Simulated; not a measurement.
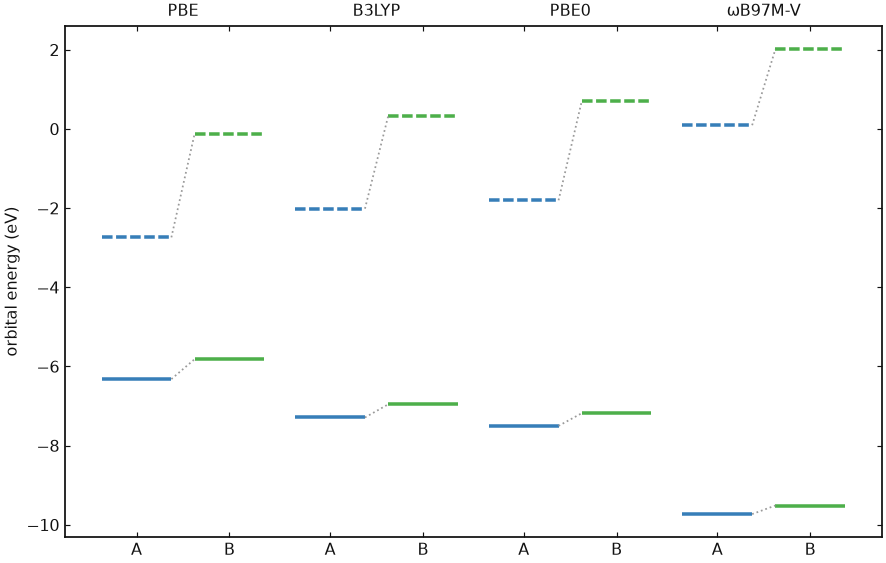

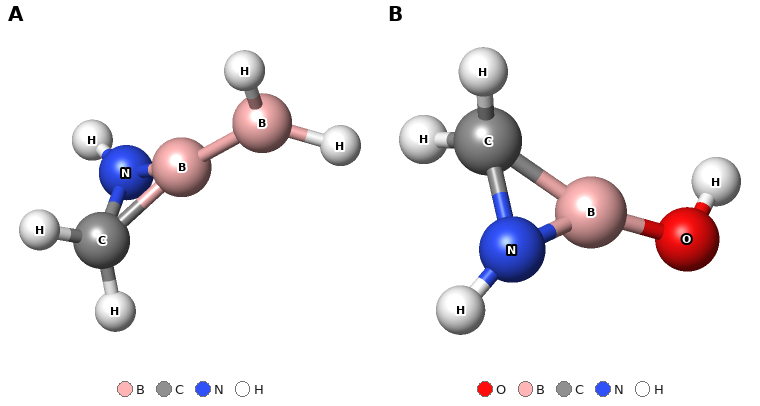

One change: A, CH₅B₂N (SMILES BB1CN1), becomes B, CH₄BNO (SMILES OB1CN1). BH₂ on B is replaced by OH. HOMO (solid) and LUMO (dashed) computed in def2-TZVPP at PBE0-D4/def2-TZVP geometries, both minima by their frequencies, gas phase. Empty levels above zero depend strongly on the basis.

### What does the change do to HOMO and LUMO?

PBE: the HOMO rises by 0.50 eV, the LUMO rises by 2.62 eV, and the separation goes from 3.58 to 5.69 eV. B3LYP: the HOMO rises by 0.33 eV, the LUMO rises by 2.34 eV, and the separation goes from 5.28 to 7.28 eV. PBE0: the HOMO rises by 0.32 eV, the LUMO rises by 2.51 eV, and the separation goes from 5.70 to 7.89 eV. ωB97M-V: the HOMO rises by 0.22 eV, the LUMO rises by 1.92 eV, and the separation goes from 9.82 to 11.53 eV.

### Do the functionals agree on the effect?

They agree on the direction for both levels; the HOMO shift lies between 0.22 and 0.50 eV and the LUMO shift between 1.92 and 2.62 eV, while the separations themselves differ by up to 6.2 eV between functionals.
